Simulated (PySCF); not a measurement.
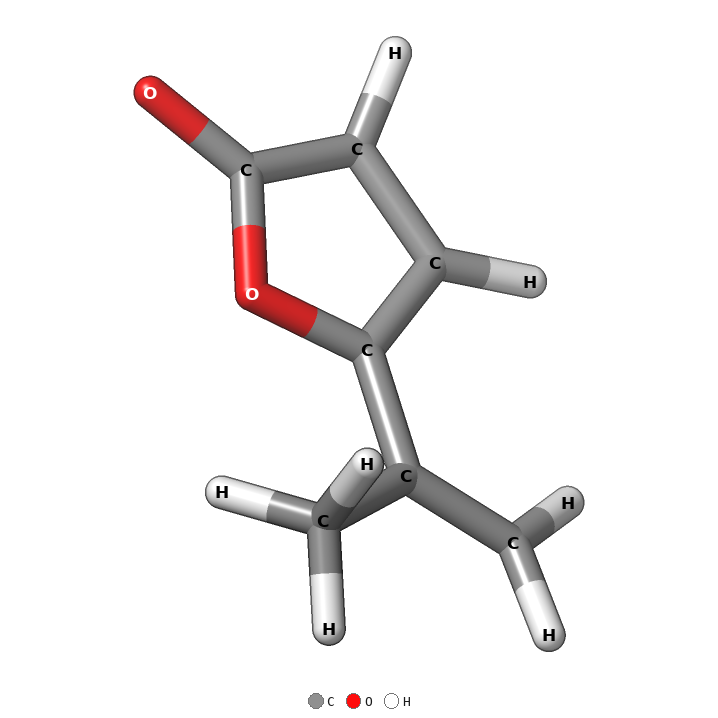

State: charge −1, singlet. Geometry: a frame of a GFN2-xTB molecular-dynamics simulation, not a minimum. Properties computed with PBE0/pcSseg-1, gas phase (PySCF 2.14.0).

What does the calculation give?

The species is C7H7O2(-) (`C=C(C)c1ccc([O-])o1`).
- HOMO energy (Kohn–Sham orbital): −0.02 eV

Cost: the PBE0/pcSseg-1 NMR shielding run behind this (16 atoms in its input) took 1.9 min (wall time) on one thread (processor not recorded).
